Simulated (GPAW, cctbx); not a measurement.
# Si: does the functional change the density? PBE, LDA, RPBE, revPBE, SCAN and r²SCAN

Si, cubic, space group Fd3̄m (No. 227); a = 5.431 Å. The same cell was run with PBE, LDA, RPBE, revPBE, SCAN and r²SCAN in GPAW, and the bars show how far three structure factors of the conventional cell lie from those by PBE. Core electrons are frozen as in free atoms, for SCAN and r²SCAN as in those by PBE.

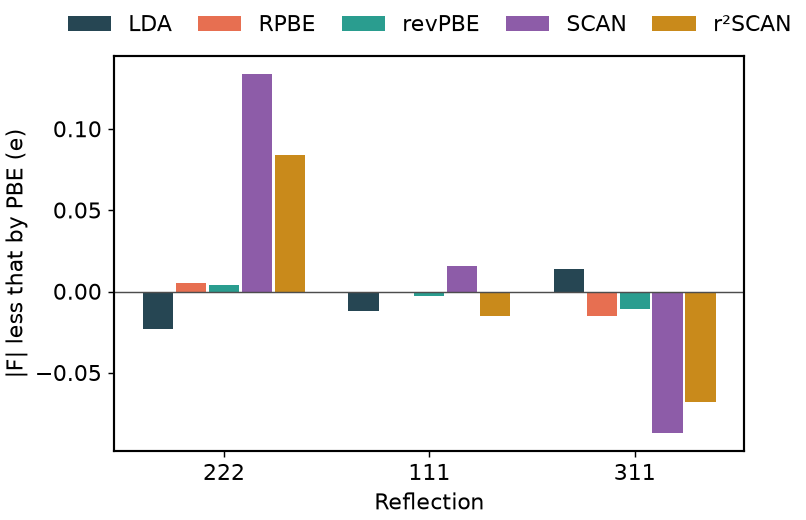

| functional | F(222) (e) | F(111) (e) | F(311) (e) |
| --- | --- | --- | --- |
| PBE | 1.378 | 60.695 | 45.438 |
| LDA | 1.355 | 60.683 | 45.452 |
| RPBE | 1.383 | 60.694 | 45.423 |
| revPBE | 1.382 | 60.692 | 45.427 |
| SCAN | 1.512 | 60.711 | 45.351 |
| r²SCAN | 1.462 | 60.680 | 45.370 |

The largest difference is 0.134 e, by SCAN on 222. For comparison, bonding itself changes |F| of 222 by 1.378 e with PBE, so the choice of functional is a small correction to it.

Unless a measurement is named, the values are calculated.

Run times and hardware (Si), on shared hosts:

| program | run | level | atoms | k-mesh | cutoff | hardware | runs | wall time |
| --- | --- | --- | --- | --- | --- | --- | --- | --- |
| GPAW | SCF and density | PBE | 2 | 8×8×8 | 700 eV | 4 MPI ranks of Arm Neoverse V1 | 1 | 5.5 s |
| cctbx | structure factors | – | – | – | – | 1 thread of Arm Neoverse V1 | 5 | 0.27 to 0.31 s each |
| GPAW | SCF and density | LDA | 2 | 8×8×8 | 700 eV | 4 MPI ranks of Arm Neoverse V1 | 1 | 5 s |
| GPAW | SCF and density | RPBE | 2 | 8×8×8 | 700 eV | 4 MPI ranks of Arm Neoverse V1 | 1 | 5.4 s |
| GPAW | SCF and density | revPBE | 2 | 8×8×8 | 700 eV | 4 MPI ranks of Arm Neoverse V1 | 1 | 5.3 s |
| GPAW | SCF and density | SCAN | 2 | 8×8×8 | 700 eV | 4 MPI ranks of Arm Neoverse V1 | 1 | 10 s |
| GPAW | SCF and density | r2SCAN | 2 | 8×8×8 | 700 eV | 4 MPI ranks of Arm Neoverse V1 | 1 | 9.5 s |

Each time is that of one step. Some steps read the files of earlier runs, which need not all be listed here.
